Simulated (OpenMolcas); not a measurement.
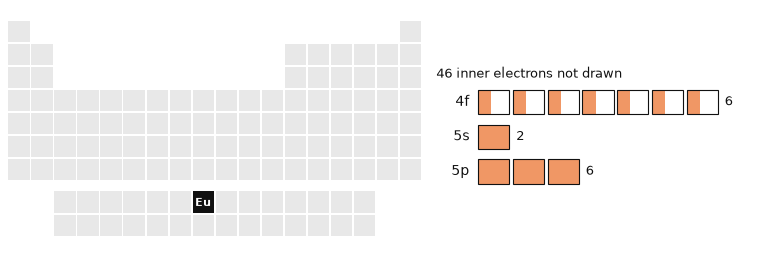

Left, the place of europium in the periodic table; right, the outer shells of the leading configuration of the lowest level: a box for each of the 2l + 1 orbitals, shaded by the share of the shell that is filled, with the electron count at the right.

## Multiconfigurational calculation for Eu³⁺ complex (part 1 of 2)

- system: Eu³⁺ with 6 ligands (F; trigonal prism, 2.26 Å), neutralised by 6 outer point charges of +0.5 e, whose field is part of the energies.
- method: state-averaged CASSCF, active space 6 electrons in the shell 4f, basis ANO-RCC-VDZP on the metal and ANO-RCC-VDZP on the ligands, DKH2 scalar Hamiltonian, spin-orbit coupling by RASSI with atomic mean-field integrals (OpenMolcas)

### The input
```
&GATEWAY
Coord
7

Eu 0.0 0.0 0.0
F 1.708229 0.000000 1.479714
F -0.854114 1.479370 1.479714
F -0.854114 -1.479370 1.479714
F 1.708229 0.000000 -1.479714
F -0.854114 1.479370 -1.479714
F -0.854114 -1.479370 -1.479714
Basis=Eu.ANO-RCC-VDZP,F.ANO-RCC-VDZP
Group=NoSym
NoMove
AngMom=0.0 0.0 0.0
AMFI
RICD
XField
6 Angstrom 0
3.522278 0.000000 3.051092 0.500000
-1.761138 3.050382 3.051092 0.500000
-1.761138 -3.050382 3.051092 0.500000
3.522278 0.000000 -3.051092 0.500000
-1.761138 3.050382 -3.051092 0.500000
-1.761138 -3.050382 -3.051092 0.500000
&SEWARD
&RASSCF
FileOrb=start.orb
Symmetry=1
Spin=7
nActEl=6 0 0
Inactive=57
Ras2=7
CIRoot=7 7 1
SDav=7
CIMx=300
Iter=150 100
PrWF=0.3
OrbListing=Nothing
MaxOrb=0
LevShft=1.0
>>> COPY $Project.JobIph JOB001
&RASSCF
FileOrb=start.orb
Symmetry=1
Spin=5
nActEl=6 0 0
Inactive=57
Ras2=7
CIRoot=140 140 1
SDav=140
CIMx=300
Iter=150 100
PrWF=0.3
OrbListing=Nothing
MaxOrb=0
CIOnly
LevShft=1.0
>>> COPY $Project.JobIph JOB002
&RASSCF
FileOrb=start.orb
Symmetry=1
Spin=3
nActEl=6 0 0
Inactive=57
Ras2=7
CIRoot=162 162 1
SDav=588
CIMx=300
Iter=150 100
PrWF=0.3
OrbListing=Nothing
MaxOrb=0
CIOnly
LevShft=1.0
>>> COPY $Project.JobIph JOB003
&RASSI
NrOfJobIphs=3 7 77 3
1 2 3 4 5 6 7
1 2 3 4 5 6 7 8 9 10 11 12 13 14 15 16 17 18 19 20 21 22 23 24 25 26 27
28 29 30 31 32 33 34 35 36 37 38 39 40 41 42 43 44 45 46 47 48 49 50 51
52 53 54 55 56 57 58 59 60 61 62 63 64 65 66 67 68 69 70 71 72 73 74 75
76 77
1 2 3
IphNames
JOB001
JOB002
JOB003
EJob
SpinOrbit
DIPRint=1.0
SOCoupling=1000.0
Subsets=2
Property=9
'ANGMOM' 1 'ANGMOM' 2 'ANGMOM' 3 'MLTPL  1' 1 'MLTPL  1' 2 'MLTPL  1' 3
'AMFI' 1 'AMFI' 2 'AMFI' 3
SOProperty=3
'ANGMOM' 1 'ANGMOM' 2 'ANGMOM' 3
```

The file start.orb holds starting orbitals from an earlier step. A driver script formed the levels outside the program, from RASSI's spin-orbit matrix and the active-space energies, averaged over the components of each term or state.

Command:
```bash
OMP_NUM_THREADS=1 MOLCAS_MEM=2457 MOLCAS_PROJECT=a pymolcas a.inp > a.log  # once for each step of the input, in one work folder
```

### The program's output (extracts)
```
--- SEWARD ---
Basis set label: EU.ANO-RCC...7S6P4D2F1G.

      Electronic valence basis set:
      ------------------
      Associated Effective Charge  63.000000 au
      Associated Actual Charge     63.000000 au
      Nuclear Model: Point charge

      Shell  nPrim  nBasis  Cartesian Spherical Contaminant
         s      25       7        X
         p      22       6        X
         d      15       4                 X
         f      11       2                 X
         g       4       1                 X
                  Relativistic Douglas-Kroll-Hess integrals:
                    - DKH order of Hamiltonian: 2
                    - DKH order of Properties : 0
                  Atomic mean-field integrals
--- RASSCF ---
Wave function specifications:
      -----------------------------

      Number of closed shell electrons         114
      Number of electrons in active shells       6
      Max number of holes in RAS1 space          0
      Max nr of electrons in RAS3 space          0
      Number of inactive orbitals               57
      Number of active orbitals                  7
      Number of secondary orbitals              88
      Spin quantum number                      3.0
      State symmetry                             1
Orbital specifications:
      -----------------------

      Symmetry species                           1
                                                 a
      Frozen orbitals                            0
      Inactive orbitals                         57
      Active orbitals                            7
      RAS1 orbitals                              0
      RAS2 orbitals                              7
      RAS3 orbitals                              0
      Secondary orbitals                        88
      Deleted orbitals                           0
      Number of basis functions                152
      Number of CSFs                             7
      Number of root(s) required                 7
      Iter CI   SX   CI       RASSCF       Energy    max ROT     max BLB   max BLB  Level Ln srch  Step   QN
          iter iter root      energy       change     param      element    value   shift minimum  type update
 Nr of preliminary CI iterations:   1
      Total energies have been shifted. Add               -11000.00 au
        1   1    9    0  -432.54611863    0.00E+00  -5.20E-02   31 101 1 -3.35E-01*  1.06   0.00    SX    NO
        2   1   11    0  -433.39321048   -8.47E-01*  1.77E-02   17  97 1 -8.10E-02*  0.74   0.00    SX    NO
        3   1   10    0  -433.47880045   -8.56E-02*  7.99E-03   54 144 1  4.82E-02*  0.75   0.00    SX    NO
        4   1    9    0  -433.49175721   -1.30E-02*  4.27E-03   30  68 1  1.46E-02*  0.78   0.00    SX    NO
        5   1    9    0  -433.49511195   -3.35E-03*  4.19E-03   30  68 1  7.95E-03*  0.78   2.03    LS   YES
        6   1    9    0  -433.49628228   -1.17E-03*  2.76E-03   16  96 1  1.07E-02*  0.77   1.05    QN   YES
        7   1    8    0  -433.49663733   -3.55E-04* -7.53E-04   27  89 1 -4.08E-03*  0.79   0.91    QN   YES
        8   1    8    0  -433.49669986   -6.25E-05* -4.17E-04   27  89 1 -1.26E-03*  0.79   1.56    LS   YES
        9   1    8    0  -433.49670898   -9.13E-06* -2.34E-04   27  98 1 -1.10E-03*  0.78   1.00    QN   YES
       10   1    7    0  -433.49671558   -6.59E-06* -1.93E-04   27  98 1 -3.55E-04*  0.78   1.43    QN   YES
       11   1    7    0  -433.49671744   -1.86E-06* -6.57E-05   54 144 1  1.62E-04*  0.79   1.32    QN   YES
       12   1    6    0  -433.49671773   -2.91E-07*  1.91E-05   26  97 1  8.34E-05   0.78   1.29    QN   YES
       13   1    5    0  -433.49671775   -2.83E-08*  2.87E-05   27  98 1  2.56E-05   0.78   2.50    LS   YES
       14   1    6    0  -433.49671772    3.74E-08*  1.69E-05   29  99 1 -7.02E-05   0.78   0.16    LS   YES
       15   1    5    0  -433.49671775   -3.53E-08* -7.25E-06   54 144 1 -3.44E-05   0.78   1.42    QN   YES
       16   1    5    0  -433.49671776   -6.38E-09   2.04E-06   54 144 1 -6.96E-06   0.78   1.18    QN   YES
      Convergence after 16 iterations
       17   1    5    0  -433.49671776   -3.64E-10   2.04E-06   26  65 1  2.55E-06   0.78   1.18    QN   YES
      Natural orbitals and occupation numbers for root  1
      sym 1:   1.000000   1.000000  -0.000000   1.000000   1.000000   1.000000   1.000000
      Natural orbitals and occupation numbers for root  2
      sym 1:   1.000000   1.000000   1.000000   1.000000  -0.000000   1.000000   1.000000
      Natural orbitals and occupation numbers for root  3
      sym 1:   1.000000  -0.000000   1.000000   1.000000   1.000000   1.000000   1.000000
::    RASSCF root number  1 Total energy: -11433.49775203
::    RASSCF root number  2 Total energy: -11433.49775203
::    RASSCF root number  3 Total energy: -11433.49760277
::    RASSCF root number  4 Total energy: -11433.49760277
::    RASSCF root number  5 Total energy: -11433.49758309
::    RASSCF root number  6 Total energy: -11433.49453214
::    RASSCF root number  7 Total energy: -11433.49419950
--- RASSCF ---
Wave function specifications:
      -----------------------------

      Number of closed shell electrons         114
      Number of electrons in active shells       6
      Max number of holes in RAS1 space          0
      Max nr of electrons in RAS3 space          0
      Number of inactive orbitals               57
      Number of active orbitals                  7
      Number of secondary orbitals              88
      Spin quantum number                      2.0
      State symmetry                             1
Orbital specifications:
      -----------------------

      Symmetry species                           1
                                                 a
      Frozen orbitals                            0
      Inactive orbitals                         57
      Active orbitals                            7
      RAS1 orbitals                              0
      RAS2 orbitals                              7
      RAS3 orbitals                              0
      Secondary orbitals                        88
      Deleted orbitals                           0
      Number of basis functions                152
      Number of CSFs                           140
      Number of root(s) required               140
      Iter CI   SX   CI       RASSCF       Energy    max ROT     max BLB   max BLB  Level Ln srch  Step   QN
          iter iter root      energy       change     param      element    value   shift minimum  type update
 Nr of preliminary CI iterations:   1
        1   1    0    0-11433.27443427    0.00E+00   0.00E+00   62  74 1 -1.82E-02*  0.00   0.00    SX    NO
      Natural orbitals and occupation numbers for root  1
      sym 1:   0.955937   0.816109   0.821621   0.815101   0.821621   0.816109   0.953503
      Natural orbitals and occupation numbers for root  2
      sym 1:   0.913671   0.904564   0.767871   0.790967   0.925173   0.878976   0.818778
      Natural orbitals and occupation numbers for root  3
      sym 1:   0.927522   0.879298   0.821117   0.904313   0.766617   0.790896   0.910238
::    RASSCF root number  1 Total energy: -11433.38722513
::    RASSCF root number  2 Total energy: -11433.38660962
::    RASSCF root number  3 Total energy: -11433.38660962
::    RASSCF root number  4 Total energy: -11433.38635457
::    RASSCF root number  5 Total energy: -11433.38635457
::    RASSCF root number  6 Total energy: -11433.37214832
::    RASSCF root number  7 Total energy: -11433.37214832
::    RASSCF root number  8 Total energy: -11433.37136110
::    RASSCF root number  9 Total energy: -11433.37126941
::    RASSCF root number 10 Total energy: -11433.37126941
::    RASSCF root number 11 Total energy: -11433.37101365
::    RASSCF root number 12 Total energy: -11433.37101365
::    RASSCF root number 13 Total energy: -11433.37072402
::    RASSCF root number 14 Total energy: -11433.37072402
::    RASSCF root number 15 Total energy: -11433.37070042
::    RASSCF root number 16 Total energy: -11433.37059230
::    RASSCF root number 17 Total energy: -11433.37027062
::    RASSCF root number 18 Total energy: -11433.37027062
::    RASSCF root number 19 Total energy: -11433.37010578
::    RASSCF root number 20 Total energy: -11433.37010502
::    RASSCF root number 21 Total energy: -11433.37003116
::    RASSCF root number 22 Total energy: -11433.37003116
::    RASSCF root number 23 Total energy: -11433.36548975
::    RASSCF root number 24 Total energy: -11433.36548975
::    RASSCF root number 25 Total energy: -11433.36535806
::    RASSCF root number 26 Total energy: -11433.36535806
::    RASSCF root number 27 Total energy: -11433.36531977
::    RASSCF root number 28 Total energy: -11433.36525040
::    RASSCF root number 29 Total energy: -11433.36523814
::    RASSCF root number 30 Total energy: -11433.36381143
--- RASSCF ---
Wave function specifications:
      -----------------------------

      Number of closed shell electrons         114
      Number of electrons in active shells       6
      Max number of holes in RAS1 space          0
      Max nr of electrons in RAS3 space          0
      Number of inactive orbitals               57
      Number of active orbitals                  7
      Number of secondary orbitals              88
      Spin quantum number                      1.0
      State symmetry                             1
Orbital specifications:
      -----------------------

      Symmetry species                           1
                                                 a
      Frozen orbitals                            0
      Inactive orbitals                         57
      Active orbitals                            7
      RAS1 orbitals                              0
      RAS2 orbitals                              7
      RAS3 orbitals                              0
      Secondary orbitals                        88
      Deleted orbitals                           0
      Number of basis functions                152
      Number of CSFs                           588
      Number of root(s) required               162
      Iter CI   SX   CI       RASSCF       Energy    max ROT     max BLB   max BLB  Level Ln srch  Step   QN
          iter iter root      energy       change     param      element    value   shift minimum  type update
 Nr of preliminary CI iterations:   1
        1   1    0    0-11433.26693755    0.00E+00   0.00E+00   58  70 1 -2.05E-02*  0.00   0.00    SX    NO
      Natural orbitals and occupation numbers for root  1
      sym 1:   0.893032   0.849434   0.850297   0.838048   0.850297   0.849434   0.869458
      Natural orbitals and occupation numbers for root  2
      sym 1:   0.882253   0.848090   0.858246   0.862583   0.846349   0.847261   0.855218
      Natural orbitals and occupation numbers for root  3
      sym 1:   0.882159   0.847576   0.847144   0.847764   0.859918   0.862594   0.852845
::    RASSCF root number  1 Total energy: -11433.29365687
::    RASSCF root number  2 Total energy: -11433.29365027
::    RASSCF root number  3 Total energy: -11433.29365027
::    RASSCF root number  4 Total energy: -11433.28917786
::    RASSCF root number  5 Total energy: -11433.28917786
::    RASSCF root number  6 Total energy: -11433.28916169
::    RASSCF root number  7 Total energy: -11433.28916169
::    RASSCF root number  8 Total energy: -11433.28907959
::    RASSCF root number  9 Total energy: -11433.28907952
::    RASSCF root number 10 Total energy: -11433.28888909
::    RASSCF root number 11 Total energy: -11433.28888909
::    RASSCF root number 12 Total energy: -11433.28863128
::    RASSCF root number 13 Total energy: -11433.28863128
::    RASSCF root number 14 Total energy: -11433.28834258
::    RASSCF root number 15 Total energy: -11433.28833406
::    RASSCF root number 16 Total energy: -11433.28804097
::    RASSCF root number 17 Total energy: -11433.28804097
::    RASSCF root number 18 Total energy: -11433.28777219
::    RASSCF root number 19 Total energy: -11433.28777219
::    RASSCF root number 20 Total energy: -11433.28760688
::    RASSCF root number 21 Total energy: -11433.28746582
::    RASSCF root number 22 Total energy: -11433.28736939
::    RASSCF root number 23 Total energy: -11433.28736939
::    RASSCF root number 24 Total energy: -11433.28729055
::    RASSCF root number 25 Total energy: -11433.28729055
::    RASSCF root number 26 Total energy: -11433.28726573
::    RASSCF root number 27 Total energy: -11433.28459385
::    RASSCF root number 28 Total energy: -11433.28459381
::    RASSCF root number 29 Total energy: -11433.28408956
::    RASSCF root number 30 Total energy: -11433.28406094
```

(Continued in part 2.) Outcome of the run: converged.

The OpenMolcas run behind this (7 atoms in its input) needed 2.5 min of wall time on one thread of Arm Neoverse V1. The host was shared, so the time is rough.
